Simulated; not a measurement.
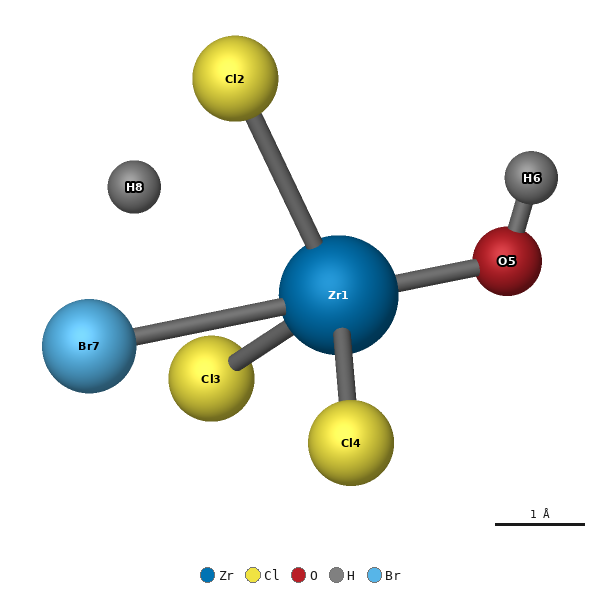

The starting structure (ball-and-stick view, seen at a tilt; atoms are numbered from 1 in the order of the input). Sticks mark near contacts. Bond lengths as drawn: Br–Zr 3.00 Å, Cl–Zr 2.52 to 2.87 Å, H–O 1.01 Å and O–Zr 2.07 Å.

# Geometry relaxation, with input and output: ZrH₂BrCl₃O

The run: geometry relaxation of ZrH₂BrCl₃O. Method and program: RKS revPBE-D4/def2-SVP.

The input holds or restrains some coordinates. It belongs to a series of runs on one base structure; here: pulled along the bonds that form and break, towards end B. Figures and captions count atoms from 1; the log counts them from 0 in places.

Input:
```yaml
crystal:
  periodic: [false, false, false]
  atoms:
    - { symbol: Zr, position_ang: [0.0, 0.0, 0.0] }
    - { symbol: Cl, position_ang: [0.0, 0.0, 2.87] }
    - { symbol: Cl, position_ang: [2.3764, 0.0, -0.8392] }
    - { symbol: Cl, position_ang: [-1.1869, 2.0563, -0.8392] }
    - { symbol: O, position_ang: [-0.975, -1.6891, -0.6893] }
    - { symbol: H, position_ang: [-1.4296, -2.1548, 0.0831] }
    - { symbol: Br, position_ang: [1.5733, 2.3727, 0.946] }
    - { symbol: H, position_ang: [0.8779, 1.3239, 2.3396] }
basis:
  gaussian: { orbitals: def2-SVP }
hamiltonian:
  xc: revpbe
  dispersion: d4
relax:
  f_tol: 0.15
  max_steps: 25
  restrain:
    - { distance: [0, 6], at: 2.7, k: 30.0 }
    - { distance: [7, 1], at: 1.37, k: 30.0 }
    - { distance: [0, 1], at: 3.72, k: 30.0 }
    - { distance: [7, 6], at: 2.75, k: 30.0 }
```

Command:
```bash
dft run input.yaml --threads 4 --pin off --max-ram 5120MiB --backend cpu --events-out ev --progress --plain --runs-dir out
```

Log:
```
The last accepted step is kept in [file] (removed where the run ends without a failure and the disk answers)
Engine: dft, aarch64-unknown-linux-gnu
Functional definition: revPBE
  parameter kappa = 1.245
  parameter beta = 0.06672455060314922
  exchange = pbe_x(kappa = kappa, mu = beta*pi^2/3)
  correlation = pbe_c(beta = beta)
1467 factors; their error is unknown
mean field evaluation 1: about -110938.2139 eV, gradient 6.2e1 eV
mean field evaluation 2: about -110643.1619 eV, gradient 3.0e2 eV
mean field evaluation 4: about -110932.3851 eV, gradient 7.3e1 eV
mean field evaluation 8: about -110946.3044 eV, gradient 8.7e-1 eV
mean field evaluation 16: about -110946.2091 eV, gradient 1.5e-3 eV
mean field -110946.20914521 eV, -4077.1979840451 hartree, gradient 6.5e-5 eV, S^2 0.000000; 0 other end points of the search recorded, 0 dependent functions left out
the calculation of the forces begins
reference -110946.20924993 eV, -4077.1979878931 hartree; 54, 54 occupied and 87, 87 virtual orbitals, 1467 factors
relax step   1: F+E_penalty+E_count = -110946.89022094 eV  Δ(F+E_penalty+E_count) = +0.000e0 eV  max|allowed force component| = 2.308e0 eV/Å  E_restraint = 24.99443335 eV  max|allowed force component, restraints' pulls added| = 2.352e1 eV/Å  Δτ_max = 0.0000 Å  (32 SCF iters, accepted)
  distance Zr 0 - Br 6 = 3.0000 Å
  distance H 7 - Cl 1 = 1.6747 Å
  distance Zr 0 - Cl 1 = 2.8700 Å
  distance H 7 - Br 6 = 1.8777 Å
these checks for a lower state are left out or cut short: starts, cluster_reference, orbital_swaps, neighbouring_geometries, increment
1467 factors; their error is unknown
mean field -110946.04133400 eV, -4077.1918170967 hartree, gradient 9.2e-6 eV, S^2 0.000000; 0 other end points of the search recorded, 0 dependent functions left out
[... from here on the field's lines of each further geometry are left out, up to the last ...]
relax step   2: F+E_penalty+E_count = -110946.70833063 eV  Δ(F+E_penalty+E_count) = +1.819e-1 eV  max|allowed force component| = 1.997e0 eV/Å  E_restraint = 10.27948130 eV  max|allowed force component, restraints' pulls added| = 1.422e1 eV/Å  Δτ_max = 0.1949 Å  (39 SCF iters, accepted)
relax step   3: F+E_penalty+E_count = -110946.74219673 eV  Δ(F+E_penalty+E_count) = -3.387e-2 eV  max|allowed force component| = 1.899e0 eV/Å  E_restraint = 2.55292745 eV  max|allowed force component, restraints' pulls added| = 7.187e0 eV/Å  Δτ_max = 0.1907 Å  (38 SCF iters, accepted)
relax step   4: F+E_penalty+E_count = -110947.30063456 eV  Δ(F+E_penalty+E_count) = -5.584e-1 eV  max|allowed force component| = 1.384e0 eV/Å  E_restraint = 0.09740588 eV  max|allowed force component, restraints' pulls added| = 1.384e0 eV/Å  Δτ_max = 0.1940 Å  (36 SCF iters, accepted)
relax step   5: F+E_penalty+E_count = -110947.94238244 eV  Δ(F+E_penalty+E_count) = -6.417e-1 eV  max|allowed force component| = 1.060e0 eV/Å  E_restraint = 0.01855514 eV  max|allowed force component, restraints' pulls added| = 1.060e0 eV/Å  Δτ_max = 0.1949 Å  (37 SCF iters, accepted)
relax step   6: F+E_penalty+E_count = -110948.36383342 eV  Δ(F+E_penalty+E_count) = -4.215e-1 eV  max|allowed force component| = 7.777e-1 eV/Å  E_restraint = 0.01865595 eV  max|allowed force component, restraints' pulls added| = 6.466e-1 eV/Å  Δτ_max = 0.1948 Å  (36 SCF iters, accepted)
relax step   7: F+E_penalty+E_count = -110948.62635717 eV  Δ(F+E_penalty+E_count) = -2.625e-1 eV  max|allowed force component| = 8.969e-1 eV/Å  E_restraint = 0.01694515 eV  max|allowed force component, restraints' pulls added| = 4.566e-1 eV/Å  Δτ_max = 0.1950 Å  (35 SCF iters, accepted)
relax step   8: F+E_penalty+E_count = -110948.80428217 eV  Δ(F+E_penalty+E_count) = -1.779e-1 eV  max|allowed force component| = 8.954e-1 eV/Å  E_restraint = 0.01880793 eV  max|allowed force component, restraints' pulls added| = 3.815e-1 eV/Å  Δτ_max = 0.1950 Å  (35 SCF iters, accepted)
relax step   9: F+E_penalty+E_count = -110948.89266824 eV  Δ(F+E_penalty+E_count) = -8.839e-2 eV  max|allowed force component| = 8.701e-1 eV/Å  E_restraint = 0.02182362 eV  max|allowed force component, restraints' pulls added| = 2.236e-1 eV/Å  Δτ_max = 0.1937 Å  (35 SCF iters, accepted)
the calculation of the forces begins
reference -110948.30097590 eV, -4077.2748574049 hartree; 54, 54 occupied and 87, 87 virtual orbitals, 1467 factors
relax step  10: F+E_penalty+E_count = -110948.91181431 eV  Δ(F+E_penalty+E_count) = -1.915e-2 eV  max|allowed force component| = 7.403e-1 eV/Å  E_restraint = 0.03085862 eV  max|allowed force component, restraints' pulls added| = 9.757e-2 eV/Å  Δτ_max = 0.0986 Å  (30 SCF iters, accepted)
  distance Zr 0 - Br 6 = 2.6701 Å
  distance H 7 - Cl 1 = 1.3363 Å
  distance Zr 0 - Cl 1 = 3.7227 Å
  distance H 7 - Br 6 = 2.7456 Å
1467 factors; their error is unknown
mean field evaluation 96: about -110945.9995 eV, gradient 2.9e1 eV
```

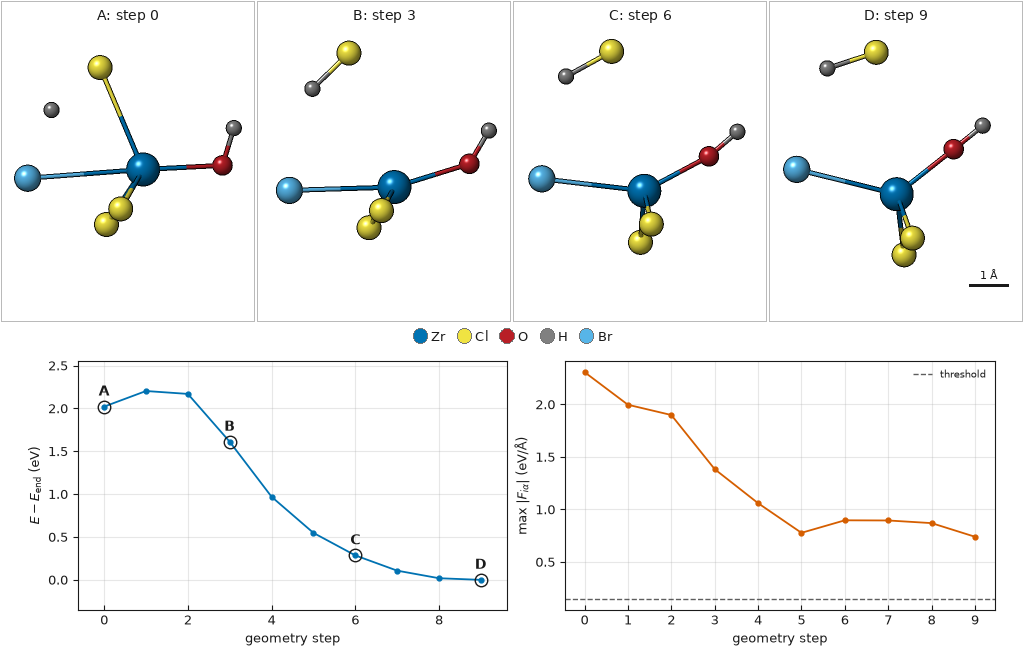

Frames of the restrained relaxation (ball-and-stick view, seen on its broad side) above the curves, on which the letters mark them (the first geometry is step 0 here and step 1 in the log).

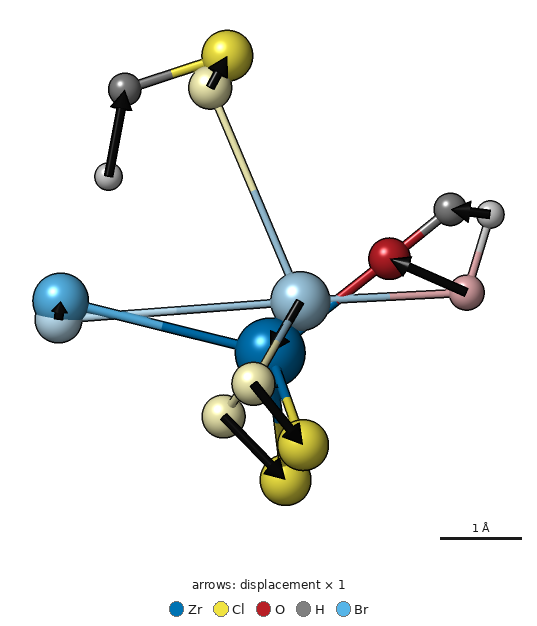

Start (faint) and end (solid) with the displacements as black arrows, at true length (ball-and-stick view, seen on its broad side). The two geometries are laid on each other by the best rigid fit. Over 9 geometry steps the energy falls by 2.022 eV. Largest force component: 2.3 eV/Å at the start, 0.74 eV/Å at the end. The largest move after the best rigid fit is that of Cl3, 1.11 Å. Largest moves by element: Cl 1.11 Å, H 1.10 Å, O 1.04 Å, Zr 0.74 Å, Br 0.23 Å. Among the contacts that change: Zr1–Cl2 2.870 → 3.723 Å, Cl2–H8 1.675 → 1.336 Å, Zr1–Br7 3.000 → 2.670 Å, Zr1–Cl3 2.520 → 2.342 Å. Bonds break: Zr1–Cl2 (2.87 → 3.72 Å). Among the angles that change: Zr1–O5–H6 109.5° → 173.8°, O5–Zr1–Br7 176.5° → 127.7°, Cl3–Zr1–Br7 67.1° → 105.2°. (Atoms are counted from 1 in the order of the input.)

```
mean field -110948.30087298 eV, -4077.2748536228 hartree, gradient 7.8e-6 eV, S^2 0.000000; 1 other end points of the search recorded, 0 dependent functions left out
the calculation of the forces begins
reference -110948.30097590 eV, -4077.2748574049 hartree; 54, 54 occupied and 87, 87 virtual orbitals, 1467 factors
Total energy: -110948.91191722 eV, -4077.2973090844 hartree
Atom 0 at     0.319011     0.480150    -0.452902 Å, force     0.395157     0.597544     0.496634 eV/Å
Atom 1 at    -0.166862    -0.253026     3.164406 Å, force     0.479458     0.740331     0.208182 eV/Å
Atom 2 at     2.020651    -0.281537    -1.870291 Å, force     0.037164    -0.015935    -0.034067 eV/Å
Atom 3 at    -1.194020     1.671657    -1.784619 Å, force    -0.037721     0.026767    -0.029078 eV/Å
Atom 4 at    -0.610500    -1.076250     0.090835 Å, force    -0.001228     0.059678    -0.097569 eV/Å
Atom 5 at    -1.171794    -1.811478     0.375921 Å, force     0.027835    -0.003822     0.049182 eV/Å
Atom 6 at     1.474690     2.317327     1.102274 Å, force    -0.434509    -0.704030    -0.441603 eV/Å
Atom 7 at     0.564925     0.862157     3.245377 Å, force    -0.466156    -0.700533    -0.151681 eV/Å
Dipole moment:    -0.306722    -0.456833     0.296897 e Å
```

Trajectory as extended XYZ (Å, eV, eV/Å), 10 frames, from step=1 to step=10:
```
8
Properties=species:S:1:pos:R:3:forces:R:3 step=1 energy=-110946.89022
Zr    0.0000    0.0000    0.0000    0.9221   1.2068  -0.8530
Cl    0.0000    0.0000    2.8700    0.1807   0.2780  -1.6023
Cl    2.3764    0.0000   -0.8392   -1.8966  -1.0332  -0.0581
Cl   -1.1869    2.0563   -0.8392    0.4056  -1.9771   0.3056
O    -0.9750   -1.6891   -0.6893    0.5797   1.4584   2.3078
H    -1.4296   -2.1548    0.0831    0.3543   0.2518  -1.1591
Br    1.5733    2.3727    0.9460   -0.7788  -0.5683   1.9732
H     0.8779    1.3239    2.3396    0.2331   0.3836  -0.9141
8
Properties=species:S:1:pos:R:3:forces:R:3 step=2 energy=-110946.70833
Zr    0.0498    0.0728   -0.1558    0.6215   0.7389  -0.2186
Cl    0.0181    0.0273    3.0242    0.6889   1.0340  -1.5907
Cl    2.3620   -0.0116   -0.8437   -1.1352  -1.1611  -0.5722
Cl   -1.1853    2.0400   -0.8393   -0.0058  -1.3825  -0.1682
O    -0.9655   -1.6701   -0.6715    0.7394   1.6364   1.9972
H    -1.4271   -2.1526    0.0759    0.3063   0.2364  -0.9834
Br    1.5856    2.3985    0.8094   -0.7759  -0.4745   1.5913
H     0.7985    1.2046    2.4717   -0.4393  -0.6276  -0.0554
8
Properties=species:S:1:pos:R:3:forces:R:3 step=3 energy=-110946.74220
Zr    0.1061    0.1548   -0.2842   -0.0997  -0.2286   0.3238
Cl    0.0296    0.0448    3.1551    0.4400   0.6518  -1.0598
Cl    2.3543   -0.0358   -0.8633   -0.0135  -1.3014  -1.0123
Cl   -1.1925    2.0241   -0.8504   -0.5783  -0.5611  -0.5775
O    -0.9467   -1.6337   -0.6412    0.9694   1.8994   1.5938
H    -1.4233   -2.1492    0.0629    0.2706   0.2492  -0.7476
Br    1.5778    2.4025    0.6749   -0.6775  -0.2719   1.2981
H     0.7309    1.1015    2.6172   -0.3110  -0.4375   0.1815
8
Properties=species:S:1:pos:R:3:forces:R:3 step=4 energy=-110947.30064
Zr    0.1647    0.2386   -0.3740   -0.1378  -0.3014   0.4892
Cl    0.0130    0.0195    3.2869    0.1596   0.2243  -0.5962
Cl    2.3808   -0.1571   -0.9749    0.1397  -0.9046  -0.8780
Cl   -1.2699    1.9992   -0.9296   -0.6339  -0.2732  -0.6798
O    -0.8754   -1.5100   -0.5631    0.5078   1.1904   1.3838
H    -1.4005   -2.1155    0.0297    0.4879   0.5257  -0.7740
Br    1.5259    2.3892    0.5962   -0.4499  -0.3817   1.0019
H     0.6974    1.0451    2.7998   -0.0734  -0.0796   0.0530
8
Properties=species:S:1:pos:R:3:forces:R:3 step=5 energy=-110947.94238
Zr    0.2022    0.2935   -0.3846    0.3582   0.4352   0.4117
Cl   -0.0148   -0.0258    3.3099    0.4181   0.6145  -0.6354
Cl    2.3659   -0.2844   -1.1218   -0.2109  -0.3407  -0.5511
Cl   -1.3577    1.9316   -1.0566   -0.1714  -0.3128  -0.4959
O    -0.8014   -1.3889   -0.4665   -0.0433   0.2691   1.0600
H    -1.3603   -2.0487    0.0168    0.4495   0.4750  -0.5545
Br    1.5089    2.3940    0.6731   -0.4572  -0.6540   0.6021
H     0.6933    1.0375    2.9007   -0.3431  -0.4864   0.1631
8
Properties=species:S:1:pos:R:3:forces:R:3 step=6 energy=-110948.36383
Zr    0.2391    0.3473   -0.3956    0.4284   0.6284   0.4131
Cl   -0.0410   -0.0714    3.2845    0.5027   0.7543  -0.4794
Cl    2.3126   -0.3413   -1.3004   -0.2991  -0.0432  -0.3511
Cl   -1.3846    1.8568   -1.2261    0.1222  -0.2665  -0.3243
O    -0.7512   -1.3046   -0.3434   -0.0732   0.0912   0.6466
H    -1.3297   -1.9964    0.0400    0.2702   0.2723  -0.2337
Br    1.5068    2.3893    0.7930   -0.5027  -0.7777   0.2416
H     0.6840    1.0293    3.0190   -0.4485  -0.6589   0.0871
8
Properties=species:S:1:pos:R:3:forces:R:3 step=7 energy=-110948.62636
Zr    0.2658    0.3859   -0.4033    0.4570   0.6706   0.3844
Cl   -0.0706   -0.1181    3.2644    0.5941   0.8969  -0.3176
Cl    2.2387   -0.3403   -1.4808   -0.2815   0.0595  -0.2057
Cl   -1.3447    1.7994   -1.3983    0.1747  -0.2071  -0.2096
O    -0.7094   -1.2444   -0.2092   -0.0578   0.0640   0.3657
H    -1.3040   -1.9540    0.0925    0.1576   0.1380  -0.0517
Br    1.4943    2.3784    0.8929   -0.4900  -0.7991   0.0178
H     0.6659    1.0021    3.1126   -0.5542  -0.8228   0.0165
8
Properties=species:S:1:pos:R:3:forces:R:3 step=8 energy=-110948.80428
Zr    0.2888    0.4200   -0.4150    0.3836   0.6092   0.4178
Cl   -0.1006   -0.1663    3.2369    0.5897   0.8954  -0.1214
Cl    2.1535   -0.3077   -1.6531   -0.1811   0.0470  -0.1083
Cl   -1.2801    1.7397   -1.5718    0.1334  -0.1284  -0.1071
O    -0.6747   -1.1863   -0.0729    0.0447   0.1613   0.1338
H    -1.2739   -1.9079    0.1735    0.0726   0.0416   0.0365
Br    1.4853    2.3584    0.9863   -0.4807  -0.7863  -0.1858
H     0.6378    0.9590    3.1869   -0.5624  -0.8397  -0.0655
8
Properties=species:S:1:pos:R:3:forces:R:3 step=9 energy=-110948.89267
Zr    0.3069    0.4569   -0.4306    0.4505   0.6935   0.3553
Cl   -0.1429   -0.2284    3.2018    0.5676   0.8701   0.0870
Cl    2.0556   -0.2770   -1.8174   -0.0827   0.0080   0.0081
Cl   -1.2047    1.6897   -1.7381    0.0396  -0.0602   0.0020
O    -0.6341   -1.1123    0.0603   -0.0334   0.0233  -0.0224
H    -1.2145   -1.8517    0.2966    0.0640   0.0370   0.0466
Br    1.4770    2.3365    1.0674   -0.4619  -0.7544  -0.3552
H     0.5928    0.8952    3.2309   -0.5437  -0.8174  -0.1215
8
Properties=species:S:1:pos:R:3:forces:R:3 step=10 energy=-110948.91181
Zr    0.3190    0.4802   -0.4529    0.3952   0.5975   0.4966
Cl   -0.1669   -0.2530    3.1644    0.4795   0.7403   0.2082
Cl    2.0207   -0.2815   -1.8703    0.0372  -0.0159  -0.0341
Cl   -1.1940    1.6717   -1.7846   -0.0377   0.0268  -0.0291
O    -0.6105   -1.0762    0.0908   -0.0012   0.0597  -0.0976
H    -1.1718   -1.8115    0.3759    0.0278  -0.0038   0.0492
Br    1.4747    2.3173    1.1023   -0.4345  -0.7040  -0.4416
H     0.5649    0.8622    3.2454   -0.4662  -0.7005  -0.1517
```

Results in brief:

```json
{"quantity": "outcome", "value": "converged under the restraints of the input"}
{"quantity": "total energy", "value": "−110948.9119 eV"}
{"quantity": "mean-field energy", "value": "−110948.3010 eV"}
{"quantity": "largest force (length of the vector) at the end, held atoms and coordinates included", "value": "0.938 eV/Å"}
{"quantity": "hardware", "value": "4 threads of Arm Neoverse V2, 24 GiB of memory available, shared host"}
{"quantity": "wall time", "value": "23 s (CPU time 85 s)"}
{"quantity": "peak memory", "value": "0.24 GiB"}
```
